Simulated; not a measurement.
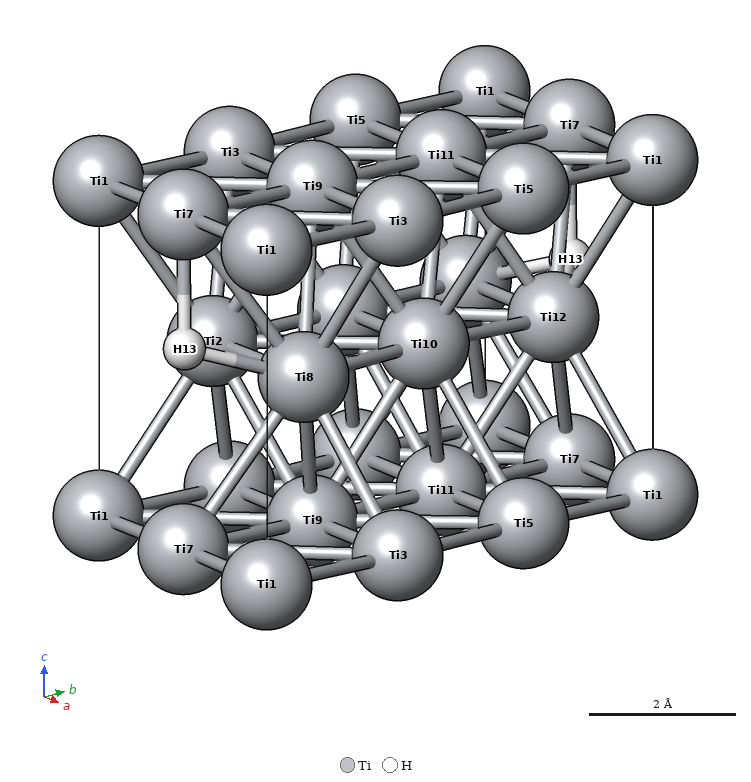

*The input geometry (ball-and-stick view of the cell of the calculation, seen slightly off an axis; atoms are numbered from 1 in the order of the input).*

# Run report: Ti12H, molecular dynamics (part 1 of 3)

The run: molecular dynamics of Ti12H (defect cell, 13 atoms in the cell). Method and program: DFT PBE, scalar-relativistic, plane waves, PAW, no spin polarisation.

It belongs to a series of runs on one base structure; here: dynamics from the start. Figures and captions count atoms from 1; the log counts them from 0 in places.

**Input file**
```yaml
accuracy: low
crystal:
  lattice:
    - [5.9, 0.0, 0.0]
    - [-4.425, 7.664325, 0.0]
    - [0.0, 0.0, 4.6846]
  atoms:
    - { symbol: Ti, position: [0.00060081, -0.00210951, 0.00353103] }
    - { symbol: Ti, position: [0.16501611, 0.22130894, 0.49889596] }
    - { symbol: Ti, position: [0.00507369, 0.33553364, 0.00073876] }
    - { symbol: Ti, position: [0.1698732, 0.55774316, 0.50189769] }
    - { symbol: Ti, position: [-0.00190274, 0.66481891, 0.00701812] }
    - { symbol: Ti, position: [0.15211582, 0.88326072, 0.49851657] }
    - { symbol: Ti, position: [0.50173168, -0.00042573, 0.00590304] }
    - { symbol: Ti, position: [0.67694529, 0.23475023, 0.49333952] }
    - { symbol: Ti, position: [0.50139646, 0.33373298, 0.0018446] }
    - { symbol: Ti, position: [0.66141915, 0.55282796, 0.50461879] }
    - { symbol: Ti, position: [0.50458987, 0.66698273, 0.00480263] }
    - { symbol: Ti, position: [0.67238127, 0.88394993, 0.49706262] }
    - { symbol: H, position: [0.50142369, 0.00247303, 0.60366768] }
basis:
  ecutwfc: 420.0
kpoints:
  mp_grid: { grid: [2, 2, 2] }
hamiltonian:
  xc: pbe
scf:
  occupations: { method: fermi_dirac, width: 0.15 }
  lower_state_search: "off"
md:
  timestep: 0.5
  n_steps: 300
  ensemble: nvt_langevin
  temperature: 1200.0
  initial_velocities: maxwell_boltzmann
  seed: 933336
  friction: 0.02
```

Machine: 1 thread of AMD EPYC (Zen 5), 16 GiB of memory available, shared host.

Launched with:
```bash
dft run input.yaml --threads 1 --pin off --max-ram 3072MiB --backend cpu --events-out ev --progress --plain --runs-dir out
```

**Log**
```
Warning: md: disabling space-group detection — thermal motion breaks the input geometry's symmetry, so no spatial operation reduces the k-mesh or symmetrises the density; time reversal is kept, so that k and −k are solved as one point where they differ and the mesh holds both, and exact exchange and, on two spinor components, a DFT+U term hold to it where the run has them: on two components no moment then forms, and a state that bears one, which a typed moment (crystal.atoms[].spin; refused beside efield: under a hybrid functional) reaches, can lie lower, under hf by electronvolts; crystal.symmetry.detect: false (a key that needs symmetry detection or time reversal refuses this as the deck is read) with time_reversal: false beside it drops time reversal too
band count auto-derived: 90 (N_el = 145.0; filled up to band 73; 87 by the electrons, moments and atoms)
Engine: dft, x86_64-unknown-linux-gnu
Pseudopotentials: kind: paw
Pseudopotential: Ti, paw, valence charge 12, recommended cutoff 420 eV (normal), Ti.paw
Pseudopotential: H, paw, valence charge 1, recommended cutoff 420 eV (normal), H.paw
Functional definition: PBE
  parameter kappa = 0.804
  parameter beta = 0.06672455060314922
  exchange = pbe_x(kappa = kappa, mu = beta*pi^2/3)
  correlation = pbe_c(beta = beta)
Crystal: 13 atoms, lattice volume = 211.835 Å³
Basis set: ecut = 420 eV, 4161 PW (Γ), exchange–correlation on 80×120×64 points (8 copies of the dense FFT grid, shifted against one another)
Bands: 90, of which v1, the nominal top of the filled ones, is band 73 counted from 1 (72 counted from 0)
Symmetry: 1 space group operations
k-points: 8
Non-local potential: Ti, projectors of the file, l = 0: 3, l = 1: 2, l = 2: 3, l = 3: 1
Non-local potential: H, projectors of the file, l = 0: 2, l = 1: 1
PAW form: soft (Blöchl's): semilocal exchange-correlation on the pseudo side does not see the compensation charge
PAW one-centre angular grid: Ti, 590 points (default); XC on 64 Gauss nodes
PAW one-centre angular grid: H, 110 points (default); XC on 64 Gauss nodes
Initial density: superposition of atomic densities (neutral atoms: chi_scale 0, normalization atom), corrected by the library's trained network
Initial wavefunctions: pseudopotential atomic-orbital guess
Functional: x = pbe(κ = 0.804, μ = 0.2195149727645171), c = pbe(β = 0.06672455060314922)
SCF iter   1: F=—  HF=-30012.561726 eV  |F-HF|=—  |Δ(HF+E_count)|=         —  Δρ=6.93e-3  dr2=1.49e-1  ethr=1.77e-3  ⟨swp⟩=6.6  Hψ=2897  notcnv=0
preconditioner: auto → Kerker (q_TF=auto, 2.561 Å⁻¹)  [metal: Δε(μ)=0.096 eV  Ē_g=2.619 eV  σ=0.150 eV  W_gap=0.16  n_scr=64 (ndim 8)  ℏωp=17.9 eV  f_vac=0.000  D(μ)=16.06/eV (n_scr^D=192)]
SCF iter   2: F=—  HF=-30012.552637 eV  |F-HF|=—  |Δ(HF+E_count)|=   9.09e-3  Δρ=3.31e-3  dr2=2.61e-2  ethr=1.03e-4  ⟨swp⟩=1.2  Hψ=838  notcnv=0
SCF iter   3: F=—  HF=-30012.552229 eV  |F-HF|=—  |Δ(HF+E_count)|=   4.08e-4  Δρ=7.12e-4  dr2=8.22e-4  ethr=1.80e-5  ⟨swp⟩=2.0  Hψ=850  notcnv=0
SCF iter   4: F=—  HF=-30012.552233 eV  |F-HF|=—  |Δ(HF+E_count)|=   3.92e-6  Δρ=1.76e-4  dr2=6.63e-5  ethr=5.67e-7  ⟨swp⟩=2.0  Hψ=1035  notcnv=0
SCF iter   5: F=—  HF=-30012.552382 eV  |F-HF|=—  |Δ(HF+E_count)|=   1.49e-4  Δρ=4.39e-5  dr2=3.62e-6  ethr=4.57e-8  ⟨swp⟩=3.6  Hψ=1657  notcnv=0
SCF iter   6: F=—  HF=-30012.552381 eV  |F-HF|=—  |Δ(HF+E_count)|=   1.02e-6  Δρ=1.02e-5  dr2=1.63e-7  ethr=2.50e-9  ⟨swp⟩=2.9  Hψ=1044  notcnv=0
SCF iter   7: F=—  HF=-30012.552381 eV  |F-HF|=—  |Δ(HF+E_count)|=   2.08e-8  Δρ=2.92e-6  dr2=2.21e-8  ethr=8.97e-12  ⟨swp⟩=4.4  Hψ=2234  notcnv=0
SCF iter   8: F=-30012.552381 eV  HF=-30012.552381 eV  |F-HF|=5.31e-10  |Δ(HF+E_count)|=  4.62e-10  Δρ=7.15e-7  dr2=1.16e-9  ethr=8.97e-12  ⟨swp⟩=4.0  Hψ=2102  notcnv=0
SCF 1 converged in 8 iterations: F = -30012.552381 eV  dr2 = 1.16e-9
  greatest PAW one-centre occupation: 0.999 electrons in one spin orbital (limit 2), on the Ti atom at site 1 (counted from 0), in its partial waves of l = 0
md step     0: t =     0.00 fs  T =  1107.7 K  F+E_penalty+E_count = -30012.55238104 eV  E_kin = 1.861344 eV  (8 SCF iters)
Initial density: handed on by an earlier stage of this run
Initial wavefunctions: those handed on with the density
iter 1 solved again at ethr=4.41e-6 eV; its pass at ethr=3.10e-3 eV (dr2=6.40e-3 eV) is discarded
SCF iter   1: F=—  HF=-30012.550990 eV  |F-HF|=—  |Δ(HF+E_count)|=         —  Δρ=1.52e-3  dr2=6.77e-3  ethr=4.41e-6  ⟨swp⟩=2.4  Hψ=3382  notcnv=0
preconditioner: auto → Kerker (q_TF=auto, 2.561 Å⁻¹)  [metal: Δε(μ)=0.100 eV  Ē_g=2.623 eV  σ=0.150 eV  W_gap=0.16  n_scr=64 (ndim 8)  ℏωp=17.9 eV  f_vac=0.000  D(μ)=16.21/eV (n_scr^D=192)]
SCF iter   2: F=—  HF=-30012.550363 eV  |F-HF|=—  |Δ(HF+E_count)|=   6.27e-4  Δρ=8.05e-4  dr2=1.64e-3  ethr=4.41e-6  ⟨swp⟩=2.0  Hψ=728  notcnv=0
SCF iter   3: F=—  HF=-30012.550054 eV  |F-HF|=—  |Δ(HF+E_count)|=   3.09e-4  Δρ=1.30e-4  dr2=4.50e-5  ethr=1.13e-6  ⟨swp⟩=2.0  Hψ=845  notcnv=0
SCF iter   4: F=—  HF=-30012.550164 eV  |F-HF|=—  |Δ(HF+E_count)|=   1.10e-4  Δρ=2.71e-5  dr2=1.54e-6  ethr=3.11e-8  ⟨swp⟩=2.4  Hψ=1021  notcnv=0
SCF iter   5: F=—  HF=-30012.550161 eV  |F-HF|=—  |Δ(HF+E_count)|=   2.53e-6  Δρ=7.39e-6  dr2=1.21e-7  ethr=1.06e-9  ⟨swp⟩=2.8  Hψ=1149  notcnv=0
SCF iter   6: F=-30012.550161 eV  HF=-30012.550161 eV  |F-HF|=5.35e-9  |Δ(HF+E_count)|=   3.14e-9  Δρ=1.74e-6  dr2=7.77e-9  ethr=8.97e-12  ⟨swp⟩=4.0  Hψ=2190  notcnv=0
SCF 2 converged in 6 iterations: F = -30012.550161 eV  dr2 = 7.77e-9
md step     1: t =     0.50 fs  T =  1100.7 K  F+E_penalty+E_count = -30012.55016133 eV  E_kin = 1.849568 eV  (6 SCF iters)
[... from here on the SCF iterations and repeated set-up lines of each step are left out, up to the last step ...]
SCF 3 converged in 6 iterations: F = -30012.542494 eV  dr2 = 6.37e-9
md step     2: t =     1.00 fs  T =  1023.4 K  F+E_penalty+E_count = -30012.54249399 eV  E_kin = 1.719700 eV  (6 SCF iters)
md step     3: t =     1.50 fs  T =   984.0 K  F+E_penalty+E_count = -30012.53047546 eV  E_kin = 1.653575 eV  (6 SCF iters)
md step     4: t =     2.00 fs  T =  1015.7 K  F+E_penalty+E_count = -30012.51424024 eV  E_kin = 1.706824 eV  (6 SCF iters)
md step     5: t =     2.50 fs  T =   981.4 K  F+E_penalty+E_count = -30012.49411058 eV  E_kin = 1.649133 eV  (4 SCF iters)
md step     6: t =     3.00 fs  T =   941.1 K  F+E_penalty+E_count = -30012.47151533 eV  E_kin = 1.581436 eV  (4 SCF iters)
md step     7: t =     3.50 fs  T =   892.4 K  F+E_penalty+E_count = -30012.44802357 eV  E_kin = 1.499546 eV  (4 SCF iters)
md step     8: t =     4.00 fs  T =   901.2 K  F+E_penalty+E_count = -30012.42414643 eV  E_kin = 1.514346 eV  (4 SCF iters)
md step     9: t =     4.50 fs  T =   813.0 K  F+E_penalty+E_count = -30012.40370821 eV  E_kin = 1.366187 eV  (5 SCF iters)
md step    10: t =     5.00 fs  T =   848.9 K  F+E_penalty+E_count = -30012.38770590 eV  E_kin = 1.426398 eV  (6 SCF iters)
md step    11: t =     5.50 fs  T =   888.3 K  F+E_penalty+E_count = -30012.37385967 eV  E_kin = 1.492662 eV  (4 SCF iters)
md step    12: t =     6.00 fs  T =   976.5 K  F+E_penalty+E_count = -30012.36183161 eV  E_kin = 1.640974 eV  (4 SCF iters)
md step    13: t =     6.50 fs  T =   978.6 K  F+E_penalty+E_count = -30012.35046298 eV  E_kin = 1.644394 eV  (5 SCF iters)
md step    14: t =     7.00 fs  T =   980.2 K  F+E_penalty+E_count = -30012.34014442 eV  E_kin = 1.647103 eV  (5 SCF iters)
md step    15: t =     7.50 fs  T =   936.8 K  F+E_penalty+E_count = -30012.32987608 eV  E_kin = 1.574243 eV  (4 SCF iters)
md step    16: t =     8.00 fs  T =   949.8 K  F+E_penalty+E_count = -30012.31780580 eV  E_kin = 1.596084 eV  (4 SCF iters)
md step    17: t =     8.50 fs  T =  1010.1 K  F+E_penalty+E_count = -30012.30249650 eV  E_kin = 1.697375 eV  (5 SCF iters)
md step    18: t =     9.00 fs  T =   959.2 K  F+E_penalty+E_count = -30012.28206786 eV  E_kin = 1.611811 eV  (4 SCF iters)
md step    19: t =     9.50 fs  T =   867.1 K  F+E_penalty+E_count = -30012.25647852 eV  E_kin = 1.457118 eV  (4 SCF iters)
md step    20: t =    10.00 fs  T =   845.8 K  F+E_penalty+E_count = -30012.22799527 eV  E_kin = 1.421342 eV  (6 SCF iters)
md step    21: t =    10.50 fs  T =   926.9 K  F+E_penalty+E_count = -30012.19610706 eV  E_kin = 1.557607 eV  (5 SCF iters)
md step    22: t =    11.00 fs  T =   934.6 K  F+E_penalty+E_count = -30012.16038630 eV  E_kin = 1.570431 eV  (4 SCF iters)
md step    23: t =    11.50 fs  T =   953.8 K  F+E_penalty+E_count = -30012.12586982 eV  E_kin = 1.602756 eV  (5 SCF iters)
md step    24: t =    12.00 fs  T =   975.5 K  F+E_penalty+E_count = -30012.09733084 eV  E_kin = 1.639248 eV  (5 SCF iters)
md step    25: t =    12.50 fs  T =  1006.3 K  F+E_penalty+E_count = -30012.07502085 eV  E_kin = 1.690887 eV  (5 SCF iters)
md step    26: t =    13.00 fs  T =   968.7 K  F+E_penalty+E_count = -30012.05810674 eV  E_kin = 1.627730 eV  (4 SCF iters)
md step    27: t =    13.50 fs  T =  1001.4 K  F+E_penalty+E_count = -30012.04265187 eV  E_kin = 1.682738 eV  (5 SCF iters)
md step    28: t =    14.00 fs  T =   982.7 K  F+E_penalty+E_count = -30012.02708337 eV  E_kin = 1.651381 eV  (4 SCF iters)
md step    29: t =    14.50 fs  T =   950.4 K  F+E_penalty+E_count = -30012.01279490 eV  E_kin = 1.597074 eV  (5 SCF iters)
md step    30: t =    15.00 fs  T =   948.9 K  F+E_penalty+E_count = -30011.99587411 eV  E_kin = 1.594493 eV  (6 SCF iters)
md step    31: t =    15.50 fs  T =   874.4 K  F+E_penalty+E_count = -30011.97732159 eV  E_kin = 1.469324 eV  (5 SCF iters)
md step    32: t =    16.00 fs  T =   870.0 K  F+E_penalty+E_count = -30011.95995479 eV  E_kin = 1.461856 eV  (4 SCF iters)
md step    33: t =    16.50 fs  T =   860.7 K  F+E_penalty+E_count = -30011.94273562 eV  E_kin = 1.446314 eV  (5 SCF iters)
md step    34: t =    17.00 fs  T =   825.5 K  F+E_penalty+E_count = -30011.92615023 eV  E_kin = 1.387184 eV  (4 SCF iters)
md step    35: t =    17.50 fs  T =   765.8 K  F+E_penalty+E_count = -30011.91283102 eV  E_kin = 1.286773 eV  (4 SCF iters)
md step    36: t =    18.00 fs  T =   767.5 K  F+E_penalty+E_count = -30011.90371628 eV  E_kin = 1.289639 eV  (5 SCF iters)
md step    37: t =    18.50 fs  T =   738.4 K  F+E_penalty+E_count = -30011.89873192 eV  E_kin = 1.240742 eV  (4 SCF iters)
md step    38: t =    19.00 fs  T =   714.4 K  F+E_penalty+E_count = -30011.89874198 eV  E_kin = 1.200507 eV  (4 SCF iters)
md step    39: t =    19.50 fs  T =   700.3 K  F+E_penalty+E_count = -30011.90184393 eV  E_kin = 1.176717 eV  (4 SCF iters)
md step    40: t =    20.00 fs  T =   675.0 K  F+E_penalty+E_count = -30011.90501897 eV  E_kin = 1.134253 eV  (6 SCF iters)
md step    41: t =    20.50 fs  T =   704.4 K  F+E_penalty+E_count = -30011.90357316 eV  E_kin = 1.183610 eV  (4 SCF iters)
md step    42: t =    21.00 fs  T =   699.8 K  F+E_penalty+E_count = -30011.89439061 eV  E_kin = 1.175897 eV  (4 SCF iters)
md step    43: t =    21.50 fs  T =   720.6 K  F+E_penalty+E_count = -30011.87831896 eV  E_kin = 1.210951 eV  (5 SCF iters)
md step    44: t =    22.00 fs  T =   693.6 K  F+E_penalty+E_count = -30011.85594721 eV  E_kin = 1.165564 eV  (4 SCF iters)
md step    45: t =    22.50 fs  T =   690.7 K  F+E_penalty+E_count = -30011.82949769 eV  E_kin = 1.160693 eV  (5 SCF iters)
md step    46: t =    23.00 fs  T =   626.1 K  F+E_penalty+E_count = -30011.80401932 eV  E_kin = 1.052003 eV  (5 SCF iters)
md step    47: t =    23.50 fs  T =   692.7 K  F+E_penalty+E_count = -30011.78347915 eV  E_kin = 1.164072 eV  (5 SCF iters)
md step    48: t =    24.00 fs  T =   744.3 K  F+E_penalty+E_count = -30011.76425913 eV  E_kin = 1.250672 eV  (4 SCF iters)
md step    49: t =    24.50 fs  T =   787.7 K  F+E_penalty+E_count = -30011.74648736 eV  E_kin = 1.323646 eV  (4 SCF iters)
md step    50: t =    25.00 fs  T =   692.8 K  F+E_penalty+E_count = -30011.73347420 eV  E_kin = 1.164116 eV  (6 SCF iters)
md step    51: t =    25.50 fs  T =   662.1 K  F+E_penalty+E_count = -30011.71887339 eV  E_kin = 1.112663 eV  (5 SCF iters)
md step    52: t =    26.00 fs  T =   685.2 K  F+E_penalty+E_count = -30011.70143840 eV  E_kin = 1.151353 eV  (5 SCF iters)
md step    53: t =    26.50 fs  T =   784.7 K  F+E_penalty+E_count = -30011.68772466 eV  E_kin = 1.318664 eV  (5 SCF iters)
md step    54: t =    27.00 fs  T =   844.6 K  F+E_penalty+E_count = -30011.67374606 eV  E_kin = 1.419262 eV  (4 SCF iters)
md step    55: t =    27.50 fs  T =   858.4 K  F+E_penalty+E_count = -30011.65751646 eV  E_kin = 1.442411 eV  (4 SCF iters)
md step    56: t =    28.00 fs  T =   944.8 K  F+E_penalty+E_count = -30011.63987260 eV  E_kin = 1.587684 eV  (5 SCF iters)
md step    57: t =    28.50 fs  T =   862.2 K  F+E_penalty+E_count = -30011.61731186 eV  E_kin = 1.448841 eV  (4 SCF iters)
md step    58: t =    29.00 fs  T =   859.1 K  F+E_penalty+E_count = -30011.59300011 eV  E_kin = 1.443695 eV  (5 SCF iters)
```
